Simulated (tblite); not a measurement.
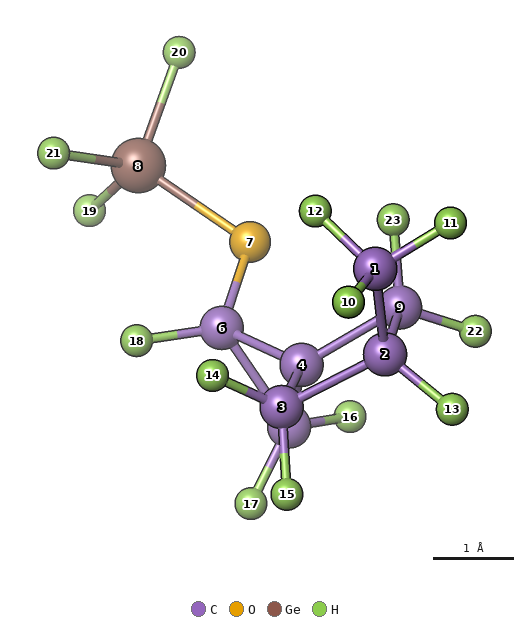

The input geometry (ball-and-stick view, seen at a tilt; atoms are numbered from 1 in the order of the input). Sticks mark near contacts. Bond lengths as drawn: C–C 1.46 to 1.54 Å, C–H 1.09 to 1.12 Å, C–O 1.40 Å, Ge–H 1.55 Å and Ge–O 1.79 Å.

Geometry relaxation, with input and output: C7H14GeO (part 1 of 4)

C7H14GeO, computed with GFN2-xTB geometry optimisation, gas phase (tblite 0.8.0).

It belongs to a series of runs on one base structure; here: constitutional isomer.

**The input**
```
{"job": {"kind": "relax", "xc": "GFN2-xTB", "basis": "xTB"}, "charge": 0, "multiplicity": 1}
C     -2.670100     1.142700    -0.147800
C     -2.079900    -0.196200     0.126000
C     -1.262400    -0.806100    -1.007100
C     -0.102800    -0.727800    -0.114100
C      0.881900    -1.817700     0.076200
C      1.272500    -0.453000    -0.511200
O      2.045700     0.294300     0.387600
Ge     3.354500     1.209000    -0.416400
C     -0.822300    -0.073600     1.003600
H     -3.442200     1.068700    -0.937700
H     -3.063800     1.613700     0.783100
H     -1.864900     1.814000    -0.503900
H     -2.786700    -0.889300     0.632900
H     -1.255500    -0.167300    -1.908000
H     -1.613200    -1.829400    -1.242900
H      1.257300    -2.025600     1.113700
H      0.860900    -2.676200    -0.588800
H      1.530200    -0.417400    -1.588400
H      4.641300     0.351300    -0.559700
H      3.704000     2.410100     0.499200
H      2.910800     1.808300    -1.778600
H     -0.932200    -0.598900     1.955700
H     -0.568300     0.993300     1.173300
```

The first line tells a small driver script what to run in tblite; the rest is the geometry in Å.

Run on 1 CPU thread, shared host.

Run as:
```bash
OMP_NUM_THREADS=1 python <driver script> task.json out
```

**Log**
```
step      E/eV     max force
  0    -764.16531    2.041
  1    -764.41640    1.208
  2    -764.56120    0.709
  3    -764.61799    0.494
  4    -764.65316    0.417
  5    -764.68295    0.311
  6    -764.69893    0.310
  7    -764.71220    0.272
  8    -764.72307    0.227
  9    -764.73095    0.176
 10    -764.73538    0.135
 11    -764.73888    0.140
 12    -764.74361    0.167
 13    -764.74922    0.199
 14    -764.75357    0.131
 15    -764.75584    0.091
 16    -764.75724    0.074
 17    -764.75870    0.090
 18    -764.76027    0.085
 19    -764.76164    0.074
 20    -764.76266    0.061
 21    -764.76344    0.061
 22    -764.76409    0.065
 23    -764.76462    0.051
 24    -764.76509    0.046
 25    -764.76558    0.056
 26    -764.76615    0.064
 27    -764.76678    0.064
 28    -764.76742    0.060
 29    -764.76800    0.060
 30    -764.76848    0.057
 31    -764.76889    0.046
 32    -764.76931    0.053
 33    -764.76980    0.053
 34    -764.77039    0.055
 35    -764.77105    0.052
 36    -764.77166    0.049
 37    -764.77218    0.047
 38    -764.77262    0.045
 39    -764.77304    0.047
 40    -764.77346    0.052
 41    -764.77391    0.044
 42    -764.77438    0.054
 43    -764.77482    0.041
 44    -764.77519    0.046
 45    -764.77553    0.046
 46    -764.77591    0.051
 47    -764.77634    0.049
 48    -764.77678    0.041
 49    -764.77720    0.051
 50    -764.77766    0.046
 51    -764.77821    0.063
 52    -764.77878    0.064
 53    -764.77927    0.050
 54    -764.77963    0.039
 55    -764.77996    0.042
 56    -764.78031    0.044
 57    -764.78069    0.045
 58    -764.78102    0.034
 59    -764.78129    0.030
 60    -764.78148    0.028
 61    -764.78162    0.030
 62    -764.78175    0.033
 63    -764.78191    0.043
 64    -764.78211    0.042
 65    -764.78233    0.033
 66    -764.78251    0.032
 67    -764.78266    0.036
 68    -764.78282    0.037
 69    -764.78302    0.037
 70    -764.78323    0.032
 71    -764.78343    0.031
 72    -764.78359    0.028
 73    -764.78379    0.033
 74    -764.78403    0.038
 75    -764.78422    0.027
 76    -764.78435    0.019
 77    -764.78445    0.023
 78    -764.78456    0.027
 79    -764.78472    0.030
 80    -764.78493    0.031
 81    -764.78520    0.040
 82    -764.78556    0.046
 83    -764.78602    0.053
 84    -764.78661    0.072
 85    -764.78722    0.059
 86    -764.78787    0.069
 87    -764.78850    0.059
 88    -764.78926    0.053
 89    -764.78960    0.053
 90    -764.79011    0.051
 91    -764.79040    0.034
 92    -764.79066    0.033
 93    -764.79086    0.028
 94    -764.79113    0.034
 95    -764.79150    0.051
 96    -764.79200    0.057
 97    -764.79255    0.050
 98    -764.79300    0.050
 99    -764.79334    0.054
100    -764.79375    0.046
101    -764.79432    0.036
102    -764.79467    0.042
103    -764.79509    0.042
104    -764.79547    0.055
105    -764.79598    0.064
106    -764.79670    0.064
107    -764.79762    0.067
108    -764.79834    0.097
109    -764.79721    0.131
110    -764.79961    0.051
111    -764.80009    0.045
112    -764.80124    0.052
113    -764.80160    0.055
114    -764.80216    0.044
115    -764.80280    0.060
116    -764.80331    0.058
117    -764.80378    0.039
118    -764.80422    0.046
119    -764.80455    0.041
120    -764.80498    0.049
121    -764.80547    0.034
122    -764.80582    0.033
123    -764.80605    0.035
124    -764.80629    0.039
125    -764.80665    0.043
126    -764.80712    0.047
127    -764.80764    0.051
128    -764.80811    0.047
129    -764.80856    0.046
130    -764.80906    0.050
131    -764.80970    0.056
132    -764.81049    0.061
133    -764.81123    0.064
134    -764.81190    0.080
135    -764.81244    0.059
136    -764.81306    0.051
137    -764.81354    0.053
138    -764.81393    0.044
139    -764.81423    0.038
140    -764.81454    0.037
141    -764.81486    0.038
142    -764.81522    0.035
143    -764.81561    0.043
144    -764.81598    0.057
145    -764.81641    0.049
146    -764.81677    0.038
147    -764.81711    0.033
148    -764.81729    0.031
149    -764.81758    0.034
150    -764.81783    0.037
151    -764.81817    0.037
152    -764.81850    0.042
153    -764.81864    0.061
154    -764.81904    0.035
155    -764.81928    0.033
156    -764.81966    0.034
157    -764.82005    0.045
158    -764.82068    0.045
159    -764.82143    0.057
160    -764.82225    0.048
161    -764.82037    0.164
162    -764.82314    0.041
163    -764.82356    0.037
164    -764.82355    0.129
165    -764.82464    0.038
166    -764.82496    0.038
167    -764.82500    0.114
168    -764.82579    0.030
169    -764.82609    0.028
170    -764.82652    0.086
171    -764.82699    0.034
172    -764.82719    0.035
173    -764.82774    0.052
174    -764.82820    0.040
175    -764.82884    0.039
176    -764.83013    0.083
177    -764.83065    0.090
178    -764.83147    0.067
179    -764.83251    0.161
180    -764.83380    0.110
181    -764.83503    0.069
182    -764.83772    0.133
183    -764.83921    0.086
184    -764.84051    0.097
185    -764.84152    0.110
186    -764.84286    0.133
187    -764.84576    0.105
188    -764.84801    0.170
189    -764.85046    0.106
190    -764.85328    0.110
191    -764.85725    0.198
192    -764.86065    0.149
193    -764.86550    0.138
194    -764.87169    0.135
195    -764.87585    0.139
196    -764.87888    0.155
197    -764.88030    0.201
198    -764.88350    0.093
199    -764.88539    0.100
200    -764.88681    0.068
201    -764.88806    0.069
202    -764.88919    0.066
203    -764.89053    0.058
204    -764.89157    0.060
205    -764.89229    0.070
206    -764.89303    0.069
207    -764.89393    0.056
208    -764.89504    0.058
209    -764.89599    0.057
210    -764.89687    0.064
211    -764.89767    0.060
212    -764.89854    0.059
213    -764.89957    0.079
214    -764.90075    0.081
215    -764.90173    0.087
216    -764.90257    0.084
217    -764.90336    0.051
218    -764.90424    0.042
219    -764.90472    0.044
220    -764.90537    0.059
221    -764.90578    0.043
222    -764.90608    0.035
223    -764.90629    0.029
224    -764.90650    0.031
225    -764.90665    0.024
226    -764.90675    0.017
227    -764.90680    0.017
228    -764.90685    0.014
229    -764.90689    0.010
230    -764.90691    0.006
```

**Trajectory as extended XYZ (Å, eV, eV/Å), 35 of the 231 frames kept, from step=0 to step=230**
```
23
Properties=species:S:1:pos:R:3:forces:R:3 step=0 energy=-764.16531
C    -2.6701    1.1427   -0.1478   -0.5240   1.1430  -0.2830
C    -2.0799   -0.1962    0.1260   -0.8300  -0.2000   1.3390
C    -1.2624   -0.8061   -1.0071   -1.7610  -0.4090  -0.9480
C    -0.1028   -0.7278   -0.1141    1.0170  -0.4720   0.5170
C     0.8819   -1.8177    0.0762    1.0980  -0.3130   0.3140
C     1.2725   -0.4530   -0.5112    1.0410  -1.1800   0.1930
O     2.0457    0.2943    0.3876    0.5830   0.8390  -1.0670
Ge    3.3545    1.2090   -0.4164    0.5750   0.6470   0.4110
C    -0.8223   -0.0736    1.0036   -0.8610   0.9750   0.6060
H    -3.4422    1.0687   -0.9377    0.2250   0.2620   0.5700
H    -3.0638    1.6137    0.7831   -0.0120  -0.4450  -0.7630
H    -1.8649    1.8140   -0.5039   -0.4600  -0.2740  -0.0110
H    -2.7867   -0.8893    0.6329    0.0470   0.3570  -0.6840
H    -1.2555   -0.1673   -1.9080    0.1470  -0.4420   0.2760
H    -1.6132   -1.8294   -1.2429    0.3750   0.4680  -0.2320
H     1.2573   -2.0256    1.1137   -0.4440   0.2510  -1.2120
H     0.8609   -2.6762   -0.5888   -0.0030   0.1420   0.1950
H     1.5302   -0.4174   -1.5884   -0.1170   0.0500   0.6590
H     4.6413    0.3513   -0.5597   -0.5690   0.1910  -0.0640
H     3.7040    2.4101    0.4992   -0.2410  -0.5480  -0.2030
H     2.9108    1.8083   -1.7786    0.0390  -0.4240   0.4300
H    -0.9322   -0.5989    1.9557    0.4900   0.0720  -0.1450
H    -0.5683    0.9933    1.1733    0.1840  -0.6890   0.1030
23
Properties=species:S:1:pos:R:3:forces:R:3 step=7 energy=-764.71220
C    -2.7058    1.1805   -0.1585   -0.0350   0.0070  -0.0100
C    -2.1189   -0.1808    0.1630   -0.0270   0.1110   0.0450
C    -1.3011   -0.8157   -0.9818   -0.1400   0.0370  -0.0030
C    -0.0776   -0.7539   -0.0904   -0.0370  -0.0830   0.0550
C     0.9393   -1.8390    0.0723    0.1340   0.0700   0.0040
C     1.3305   -0.4958   -0.4944    0.0570  -0.1450  -0.0360
O     2.0998    0.3769    0.2849   -0.1240  -0.0520   0.0480
Ge    3.4216    1.2720   -0.4207   -0.0520  -0.0010   0.1410
C    -0.8421   -0.0726    1.0237   -0.1010  -0.0010   0.0490
H    -3.4838    1.1156   -0.9186    0.0160  -0.0080   0.0710
H    -3.1227    1.6263    0.7458   -0.0040   0.0070  -0.1320
H    -1.9036    1.8208   -0.5301   -0.1800   0.0230   0.0130
H    -2.8670   -0.8606    0.5819    0.0260   0.1410  -0.0600
H    -1.2516   -0.2038   -1.8800    0.0640   0.0970  -0.0260
H    -1.6060   -1.8174   -1.2782    0.0000  -0.0740   0.0730
H     1.2620   -2.0446    1.0827    0.0540  -0.0670  -0.0660
H     0.8845   -2.6985   -0.5866    0.1180   0.1400   0.0960
H     1.5364   -0.4404   -1.5601   -0.0060  -0.0830  -0.0580
H     4.5934    0.3647   -0.5796    0.1710  -0.0600  -0.0680
H     3.6744    2.3809    0.5332   -0.0330  -0.0110   0.1090
H     2.9272    1.7546   -1.7389    0.0310   0.0970  -0.2520
H    -0.8662   -0.5992    1.9750    0.0360  -0.0670   0.0020
H    -0.5274    0.9570    1.2020    0.0320  -0.0760   0.0060
23
Properties=species:S:1:pos:R:3:forces:R:3 step=14 energy=-764.75357
C    -2.7270    1.2007   -0.1666   -0.0140   0.0070   0.0040
C    -2.1238   -0.1507    0.1658    0.0750  -0.0760   0.0480
C    -1.3142   -0.8103   -0.9703    0.0830  -0.0760  -0.0680
C    -0.0826   -0.7787   -0.0836    0.0830   0.0090   0.0800
C     0.9620   -1.8436    0.0834   -0.0030  -0.0530   0.0210
C     1.3286   -0.5122   -0.4971   -0.0930   0.0790  -0.0430
O     2.0795    0.3876    0.2628    0.0220   0.0120  -0.0050
Ge    3.4186    1.2708   -0.4245    0.0550   0.0560   0.0160
C    -0.8447   -0.0874    1.0301    0.0180   0.0600   0.0590
H    -3.5120    1.0975   -0.9144    0.0250   0.0170   0.0170
H    -3.1556    1.6501    0.7275   -0.0100   0.0040  -0.0240
H    -1.9581    1.8687   -0.5521   -0.0500  -0.0200  -0.0160
H    -2.8897   -0.8144    0.5729    0.0290   0.0360   0.0220
H    -1.2275   -0.1927   -1.8641   -0.0270  -0.0490  -0.0250
H    -1.6242   -1.8168   -1.2505   -0.0870   0.0550  -0.0380
H     1.3078   -2.0653    1.0821   -0.0370   0.0360   0.0040
H     0.9483   -2.6904   -0.5846   -0.0070  -0.0750  -0.0130
H     1.5326   -0.4845   -1.5642   -0.0110   0.0010  -0.0590
H     4.6185    0.3801   -0.6044    0.0000  -0.0060   0.0160
H     3.6451    2.3482    0.5810   -0.0300  -0.0530  -0.0180
H     2.9804    1.7734   -1.7743    0.0300   0.0450   0.0080
H    -0.8645   -0.6328    1.9725   -0.0810   0.0050  -0.0170
H    -0.5021    0.9297    1.2194    0.0310  -0.0140   0.0310
23
Properties=species:S:1:pos:R:3:forces:R:3 step=20 energy=-764.76266
C    -2.7304    1.2015   -0.1683   -0.0200   0.0490  -0.0260
C    -2.1124   -0.1417    0.1679   -0.0210  -0.0050   0.0090
C    -1.3107   -0.8148   -0.9668   -0.0270  -0.0050  -0.0200
C    -0.0801   -0.7891   -0.0753   -0.0010   0.0140  -0.0400
C     0.9724   -1.8481    0.0819   -0.0400  -0.0100   0.0290
C     1.3234   -0.5127   -0.5058   -0.0220   0.0000  -0.0240
O     2.0789    0.3925    0.2428    0.0060  -0.0090  -0.0380
Ge    3.4263    1.2737   -0.4301    0.0140   0.0110  -0.0020
C    -0.8391   -0.0869    1.0378    0.0130  -0.0170  -0.0210
H    -3.5153    1.0866   -0.9119   -0.0350  -0.0250  -0.0250
H    -3.1653    1.6543    0.7200    0.0010  -0.0050   0.0280
H    -1.9816    1.8811   -0.5661    0.0600   0.0050  -0.0120
H    -2.8783   -0.7979    0.5837   -0.0030  -0.0310   0.0150
H    -1.2213   -0.2059   -1.8669    0.0150   0.0030   0.0170
H    -1.6560   -1.8081   -1.2526    0.0190  -0.0060   0.0320
H     1.3142   -2.0567    1.0838    0.0240   0.0090   0.0130
H     0.9620   -2.7030   -0.5786   -0.0220  -0.0040   0.0190
H     1.5182   -0.4919   -1.5759   -0.0280   0.0190  -0.0180
H     4.6270    0.3846   -0.6040    0.0050  -0.0160   0.0120
H     3.6281    2.3275    0.5970    0.0070   0.0190   0.0250
H     3.0126    1.8010   -1.7783    0.0180   0.0290   0.0140
H    -0.8956   -0.6421    1.9729    0.0240   0.0260   0.0010
H    -0.4819    0.9233    1.2395    0.0140  -0.0510   0.0100
23
Properties=species:S:1:pos:R:3:forces:R:3 step=27 energy=-764.76678
C    -2.7333    1.2033   -0.1735    0.0050  -0.0020   0.0050
C    -2.1141   -0.1386    0.1691    0.0050   0.0050   0.0190
C    -1.3159   -0.8181   -0.9654   -0.0260   0.0020   0.0280
C    -0.0849   -0.7926   -0.0752    0.0060   0.0100  -0.0480
C     0.9685   -1.8484    0.0831    0.0240   0.0170  -0.0210
C     1.3127   -0.5154   -0.5220    0.0380  -0.0150   0.0020
O     2.0788    0.3920    0.2147   -0.0200   0.0050  -0.0030
Ge    3.4371    1.2798   -0.4285   -0.0360  -0.0350  -0.0140
C    -0.8391   -0.0883    1.0373    0.0500  -0.0170   0.0000
H    -3.5209    1.0797   -0.9141    0.0000   0.0050  -0.0090
H    -3.1654    1.6578    0.7154    0.0000   0.0110   0.0080
H    -1.9810    1.8784   -0.5745    0.0100  -0.0040  -0.0110
H    -2.8745   -0.7967    0.5928   -0.0210  -0.0020  -0.0090
H    -1.2185   -0.2105   -1.8661   -0.0230  -0.0320   0.0220
H    -1.6652   -1.8120   -1.2411    0.0130  -0.0060  -0.0150
H     1.3240   -2.0409    1.0845    0.0060   0.0140  -0.0150
H     0.9528   -2.7144   -0.5629   -0.0130   0.0140   0.0070
H     1.4930   -0.4926   -1.5951   -0.0230  -0.0180   0.0140
H     4.6325    0.3815   -0.5954    0.0070   0.0080   0.0070
H     3.6233    2.3212    0.6152    0.0060  -0.0020   0.0260
H     3.0429    1.8351   -1.7716    0.0270   0.0170   0.0070
H    -0.8958   -0.6440    1.9711    0.0000  -0.0200   0.0230
H    -0.4618    0.9107    1.2486   -0.0370   0.0470  -0.0230
23
Properties=species:S:1:pos:R:3:forces:R:3 step=34 energy=-764.77039
C    -2.7298    1.2034   -0.1743    0.0200  -0.0510   0.0020
C    -2.1162   -0.1414    0.1793   -0.0170  -0.0010  -0.0440
C    -1.3252   -0.8286   -0.9563   -0.0240   0.0110  -0.0020
C    -0.0860   -0.7919   -0.0794   -0.0470  -0.0140  -0.0100
C     0.9697   -1.8450    0.0788    0.0090   0.0240  -0.0210
C     1.3057   -0.5181   -0.5442   -0.0050  -0.0010   0.0130
O     2.0685    0.3967    0.1855    0.0120   0.0040  -0.0390
Ge    3.4414    1.2814   -0.4233    0.0070  -0.0100  -0.0230
C    -0.8337   -0.0887    1.0379   -0.0300   0.0070  -0.0120
H    -3.5187    1.0759   -0.9145    0.0190   0.0060   0.0180
H    -3.1611    1.6684    0.7110    0.0320  -0.0030  -0.0280
H    -1.9734    1.8691   -0.5863   -0.0190  -0.0160   0.0250
H    -2.8823   -0.7933    0.6027    0.0040   0.0090   0.0270
H    -1.2393   -0.2267   -1.8603   -0.0070   0.0100  -0.0190
H    -1.6685   -1.8244   -1.2318   -0.0160  -0.0230   0.0320
H     1.3393   -2.0171    1.0787    0.0010  -0.0160  -0.0130
H     0.9389   -2.7221   -0.5513    0.0240   0.0210   0.0000
H     1.4665   -0.5034   -1.6203    0.0300   0.0110   0.0300
H     4.6384    0.3831   -0.5817   -0.0040  -0.0040  -0.0010
H     3.6204    2.3008    0.6432   -0.0070   0.0000   0.0360
H     3.0903    1.8799   -1.7605    0.0080  -0.0090   0.0120
H    -0.8807   -0.6471    1.9713    0.0020   0.0130   0.0090
H    -0.4690    0.9159    1.2424    0.0070   0.0320   0.0080
```

The GFN2-xTB geometry optimisation behind this (23 atoms in its input) took 3.6 s of wall time on one thread of Arm Neoverse N1, with a peak memory of 0.18 GiB. The machine was shared, so the time is rough.
